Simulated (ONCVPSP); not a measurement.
# C: generating and testing an ONCV potential

Task: generate the file, and judge it by its errors in other configurations, its logarithmic derivatives, its ghosts and its cutoff.

The numbers are computed with ONCVPSP 4.0.1 (LDA (Perdew-Wang 92), scalar-relativistic, spin-unpolarised reference atom).

## Step 1: The design

The settings as typed:

```
element                 : carbon (C, Z = 6)
type                    : optimised norm-conserving Vanderbilt (ONCV)
frozen core             : [He]
valence charge          : 4
reference configuration : 2s2 2p1.5 (charge +0.5)
partial waves           : 2s: rc 1.15 bohr, ncon 3, nbas 6, qcut 5.9 1/bohr, 2 projectors, debl 2.2 Ha; 2p: rc 1.40 bohr, ncon 4, nbas 7, qcut 4.9 1/bohr, 2 projectors, debl 0.5 Ha; d scattering state at 0.18 Ha: rc 1.40 bohr, ncon 4, nbas 7, qcut 7.7 1/bohr, 2 projectors, debl 3.8 Ha
local potential         : polynomial inside 1.10 bohr (lpopt 3, dvloc0 -1 Ha)
core correction         : Teter function fitted to the true core (icmod 2), fcfact 0.55
```

The nodes and maxima of the atom's own shells, from an earlier all-electron run, set the scale for the radii.

All-electron outer shells of the reference configuration (LDA (PZ), scalar-relativistic, ld1.x):

```tsv
shell	level (eV)	outermost node (bohr)	outermost maximum (bohr)
1s	-277.64	–	0.18
2s	-19.25	0.38	1.20
2p	-10.85	–	1.14
```

## Step 2: Generating the potential

C.dat reads:

```
# ATOM AND REFERENCE CONFIGURATION
# atsym  z   nc   nv     iexc    psfile
  C 6.00    1    2  -001012      upf
#
#   n    l    f
    1    0    2.00
    2    0    2.00
    2    1    1.50
#
# PSEUDOPOTENTIAL AND OPTIMIZATION
# lmax
    2
#
#   l,   rc,      ep,       ncon, nbas, qcut
    0    1.15    0.00    3    6    5.90
    1    1.40    0.00    4    7    4.90
    2    1.40    0.18    4    7    7.70
#
# LOCAL POTENTIAL
# lloc, lpopt,  rc(5),   dvloc0
    4    3    1.10   -1.00
#
# VANDERBILT-KLEINMAN-BYLANDER PROJECTORs
# l, nproj, debl
    0    2    2.20
    1    2    0.50
    2    2    3.80
#
# MODEL CORE CHARGE
# icmod, fcfact, rcfact
    2    0.55    0.70
#
# LOG DERIVATIVE ANALYSIS
# epsh1, epsh2, depsh
   -2.00    5.00    0.02
#
# OUTPUT GRID
# rlmax, drl
    6.00    0.01
#
# TEST CONFIGURATIONS
# ncnf
    4
# nvcnf
#   n    l    f
    2
    2    0    2.00
    2    1    2.00
#
    2
    2    0    2.00
    2    1    1.00
#
    2
    2    0    2.00
    2    1    0.00
#
    2
    2    0    1.00
    2    1    2.00
#
```

Started as:

```
$ oncvpsp.x < C.dat > C.out
```

What the program wrote to C.out (without the consistency checks and plot data):

```text
ONCVPSP  (Optimized Norm-Conservinng Vanderbilt PSeudopotential)
scalar-relativistic version 4.0.1

#   n    l    f        energy (Ha)
    1    0    2.00    -1.0202846E+01
    2    0    2.00    -7.0721542E-01
    2    1    1.50    -3.9851188E-01

Reference configufation results
  iterations    21
  all-electron total energy (Ha)   -3.72926126D+01

Begin loop to  construct optimized pseudo wave functions
and semi-local pseudopoentials for all angular momenta

   Wellstate for l =  0  n =  4
     eigenvalue =   1.4928
     asymptotic potential =   1.9928
     half-point radius =  3.7758

Calculating optimized projector #   1

 for l=   0

    Fraction of norm inside rc  0.315978
    Optimizing pswf for qcut=   5.90 a_B^-1,  ecut=  17.39 Ha
    Residual kinetic energy error=  8.08D-04 Ha

    Energy error per electron        Cutoff
         Ha          eV             Ha
         0.01000     0.27211       10.44
         0.00100     0.02721       16.88
         0.00010     0.00272       60.22
         0.00001     0.00027      103.26

Calculating optimized projector #   2

 for l=   0

    Fraction of norm inside rc  0.074739
    Optimizing pswf for qcut=   5.90 a_B^-1,  ecut=  17.39 Ha
    Residual kinetic energy error=  8.09D-04 Ha

    Energy error per electron        Cutoff
         Ha          eV             Ha
         0.01000     0.27211       10.19
         0.00100     0.02721       16.84
         0.00010     0.00272       35.20
         0.00001     0.00027       95.80

   Wellstate for l =  1  n =  3
     eigenvalue =   0.1015
     asymptotic potential =   0.6015
     half-point radius =  7.0727

Calculating optimized projector #   1

 for l=   1

    Fraction of norm inside rc  0.467804
    Optimizing pswf for qcut=   4.90 a_B^-1,  ecut=  12.01 Ha
    Residual kinetic energy error=  2.04D-02 Ha

    Energy error per electron        Cutoff
         Ha          eV             Ha
         0.01000     0.27211       14.52
         0.00100     0.02721       62.31
         0.00010     0.00272       76.05
         0.00001     0.00027      103.48

Calculating optimized projector #   2

 for l=   1

    Fraction of norm inside rc  0.101506
    Optimizing pswf for qcut=   4.90 a_B^-1,  ecut=  12.01 Ha
    Residual kinetic energy error=  6.97D-03 Ha

    Energy error per electron        Cutoff
         Ha          eV             Ha
         0.01000     0.27211       10.96
         0.00100     0.02721       17.46
         0.00010     0.00272       87.22
         0.00001     0.00027      107.12

   Wellstate for l =  2  n =  3
     eigenvalue =   0.1800
     asymptotic potential =   0.6800
     half-point radius =  6.5108

   Wellstate for l =  2  n =  5
     eigenvalue =   3.9800
     asymptotic potential =   4.4800
     half-point radius =  3.0687

Calculating optimized projector #   1

 for l=   2

    Fraction of norm inside rc  0.011785
    Optimizing pswf for qcut=   7.71 a_B^-1,  ecut=  29.71 Ha
    Residual kinetic energy error=  3.68D-07 Ha

    Energy error per electron        Cutoff
         Ha          eV             Ha
         0.01000     0.27211        2.20
         0.00100     0.02721        6.15
         0.00010     0.00272       12.89
         0.00001     0.00027       20.34

Calculating optimized projector #   2

 for l=   2

    Fraction of norm inside rc  0.130750
    Optimizing pswf for qcut=   7.71 a_B^-1,  ecut=  29.71 Ha
    Residual kinetic energy error=  1.26D-04 Ha

    Energy error per electron        Cutoff
         Ha          eV             Ha
         0.01000     0.27211       14.94
         0.00100     0.02721       23.19
         0.00010     0.00272       30.54
         0.00001     0.00027       59.69

Construct Vanderbilt / Kleinmman-Bylander projectors

B matrix Hermiticity error, ll=   0
   1   2   -7.9991E-05

  Orthonormal projector coefficients  6.7728E+00  1.2602E+00

B matrix Hermiticity error, ll=   1
   1   2    1.2125E-05

  Orthonormal projector coefficients -3.3910E+01 -1.8300E+00

B matrix Hermiticity error, ll=   2
   1   2   -2.5653E-05

  Orthonormal projector coefficients -2.5544E+00 -3.4864E-01

Model core correction analysis
  based on d2Exc/dn_idn_j

d2excae - all-electron derivatives

   -5.369012D-02   -4.855023D-02
   -4.855310D-02   -4.736483D-02

d2excps - pseudofunction derivatives with no core correction

   -5.573532D-02   -5.288021D-02
   -5.288135D-02   -5.199088D-02

rms 2nd derivative error    3.970694E-03

amplitude prefactor, scale prefactor
   11.0367    1.1872

d2excps - pseudofunction derivatives with core correction

   -5.350584D-02   -5.050049D-02
   -5.050216D-02   -4.933080D-02

rms 2nd derivative error    1.695679E-03

Pseudoatom total energy   -5.217108

Diagnostic tests using Vanderbilt-Kleinman-Bylander pseudopotentials
  1 or more projectors used as specified by nproj input data

   l    rcore       rmatch      e in        delta e   norm test  slope test

   0   1.1507464   1.1856856  -0.7072154   0.0000322   1.0000462   0.9964972
   0   1.1507464   1.1856856   1.4927846   0.0001132   1.0001631   1.0001631

   1   1.4018870   1.4444513  -0.3985119  -0.0000021   1.0000223   1.0000365
   1   1.4018870   1.4444513   0.1014881  -0.0000001   1.0000647   1.0000647

   2   1.4018870   1.4444513   0.1800000   0.0000052   1.0000297   1.0000297
   2   1.4018870   1.4444513   3.9800000  -0.0000851   1.0003178   1.0003178

 Testing for bound ghosts
   n   l    E NL Schr. Eq   E Basis Diag.   E Cutoff

   1   0       -0.707183       -0.677927     94.23

   2   1       -0.398514       -0.383792    112.56

   3   2       -0.015370        0.432145    129.56

 Testing for highly-localized positive-energy ghosts
       l    <radius>/rc     E Basis Diag.   E Cutoff

       1        0.294886       38.458073    112.56  WARNING - GHOST(+)

Test configuration 0

   n   l     f        eae           eps        diff
   1   0  2.0000  -10.20284595
   2   0  2.0000   -0.70721542   -0.70718326    3.22D-05
   2   1  1.5000   -0.39851188   -0.39851401   -2.14D-06

    Total energies and differences
      AE_ref= -3.72926126D+01  AE_tst= -3.72926126D+01  dif=  0.00D+00
      PS_ref= -5.21710755D+00  PS_tst= -5.21710755D+00  dif= -2.66D-15
      PSP excitation error=  2.66D-15

Test configuration 1

   n   l     f        eae           eps        diff
   1   0  2.0000   -9.95196901
   2   0  2.0000   -0.50123527   -0.50108904    1.46D-04
   2   1  2.0000   -0.19902925   -0.19928496   -2.56D-04

    Total energies and differences
      AE_ref= -3.72926126D+01  AE_tst= -3.74405939D+01  dif= -1.48D-01
      PS_ref= -5.21710755D+00  PS_tst= -5.36518250D+00  dif= -1.48D-01
      PSP excitation error=  9.36D-05

Test configuration 2

   n   l     f        eae           eps        diff
   1   0  2.0000  -10.50401816
   2   0  2.0000   -0.94092364   -0.94057062    3.53D-04
   2   1  1.0000   -0.62915546   -0.62803640    1.12D-03

    Total energies and differences
      AE_ref= -3.72926126D+01  AE_tst= -3.70369137D+01  dif=  2.56D-01
      PS_ref= -5.21710755D+00  PS_tst= -4.96163374D+00  dif=  2.55D-01
      PSP excitation error=  2.25D-04

Test configuration 3

   n   l     f        eae           eps        diff
   1   0  2.0000  -11.24411503
   2   0  2.0000   -1.47620967   -1.47210261    4.11D-03

    Total energies and differences
      AE_ref= -3.72926126D+01  AE_tst= -3.61454348D+01  dif=  1.15D+00
      PS_ref= -5.21710755D+00  PS_tst= -4.07428537D+00  dif=  1.14D+00
      PSP excitation error=  4.36D-03

Test configuration 4

   n   l     f        eae           eps        diff
   1   0  2.0000  -10.50919323
   2   0  1.0000   -0.94419347   -0.94464677   -4.53D-04
   2   1  2.0000   -0.63171899   -0.63245459   -7.36D-04

    Total energies and differences
      AE_ref= -3.72926126D+01  AE_tst= -3.67247969D+01  dif=  5.68D-01
      PS_ref= -5.21710755D+00  PS_tst= -4.64927210D+00  dif=  5.68D-01
      PSP excitation error= -1.97D-05
```

It took 1.7 s on 1 thread of AMD EPYC 9R45, shared host.

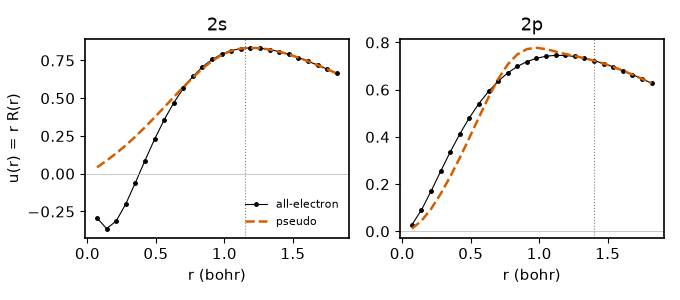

Bound waves of the atom and their pseudo partners (2s, 2p), with the matching radii dotted. The curves join 26 sampled radii.

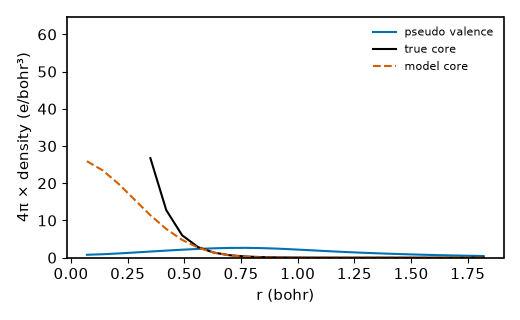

Valence density, true core and model core. The true core is left out near the nucleus, where the program caps it.

## Step 3: Transferability, from the output's test configurations

The tests as a table, with energies relative to 2s2 2p1.5.

```csv
valence configuration,charge,ΔE all-electron (eV),error AE − PS (meV)
2s2 2p2,0,-4.027,+2.5
2s2 2p1,+1,6.958,+6.1
2s2 2p0,+2,31.216,+119
2s1 2p2,+1,15.451,-0.5
```

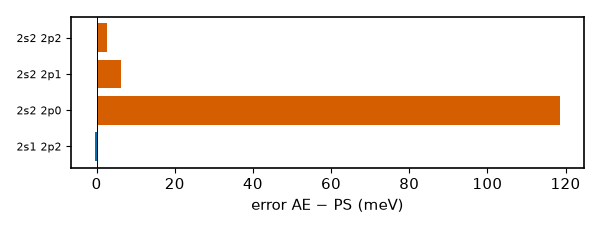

Error of the potential in each test configuration.

## Step 4: Logarithmic derivatives

Taken from the files of the generation run. The phase is arctan(r·R′/R) of the radial function R, unwrapped, with energies in Ha. A pole is an energy at which the radial function vanishes at the test radius. The pseudo phase is shifted by a multiple of π to meet the all-electron one at the reference energy. Levels narrower than the energy grid can be missing from the poles. The last column is the largest difference on the grid between −0.5 and +0.5 Ha.

| channel | radius (bohr) | reference (Ha) | poles AE | poles PS | window around the reference with phases within 0.05 rad (Ha) | largest difference near zero (rad) |
| --- | --- | --- | --- | --- | --- | --- |
| s | 1.16 | -0.71 | 3.54 | 3.53 | the whole range | 0.000 |
| p | 1.42 | -0.40 | 1.11 | 1.11 | below 3.1 | 0.000 |
| d | 1.42 | 0.18 | none | none | the whole range | 0.000 |

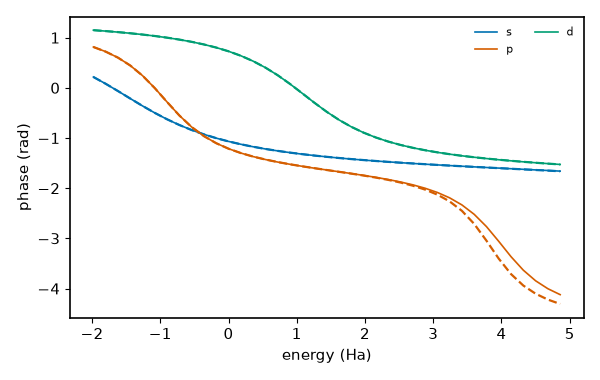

Phases by channel: all-electron solid, pseudo dashed.

## Step 5: Convergence and ghost test

From the same output: the cutoffs (Ha) at which the residual kinetic energy of the hardest occupied pseudo-wave falls to 1 and 0.1 mHa per electron are 62 Ha and 76 Ha.

The program's own ghost test: no bound ghost flagged; GHOST(+) flagged for p at 1046.5 eV.

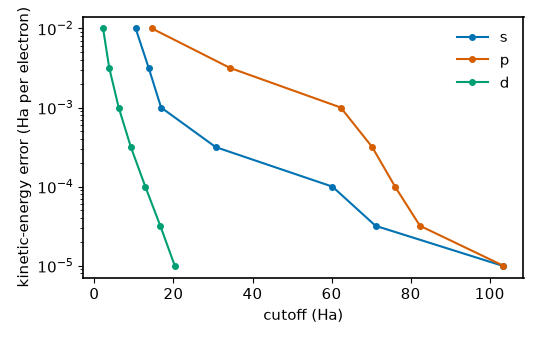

Convergence profile of the first projector's wave in each channel.

## Step 6: Results

| quantity | value |
| --- | --- |
| cutoffs for 1 and 0.1 mHa per electron, occupied waves | 62 Ha and 76 Ha |
| bound ghosts | none found |
| GHOST(+) flags | p at 1046 eV |
| largest test error (AE − PS) | +119 meV, for 2s2 2p0 |
| largest phase difference near zero energy, channels read | 0.000 rad |
| rms error of d²Exc/dn², without and with the model core | 3.97 and 1.70 mHa |

The worst unpolarised test, 2s2 2p0, is off by 119 meV on 31.2 eV; by total energies transferability rates as poor. The potential is hard: the looser tolerance needs 62 Ha. At the looser tolerance the 2p wave is the slowest; 2s needs 17 Ha. The program's ghost test flags no bound state. Near zero energy the phases of the channels with partial waves agree within 0.001 rad. The program also flags highly localised states, GHOST(+) (p).
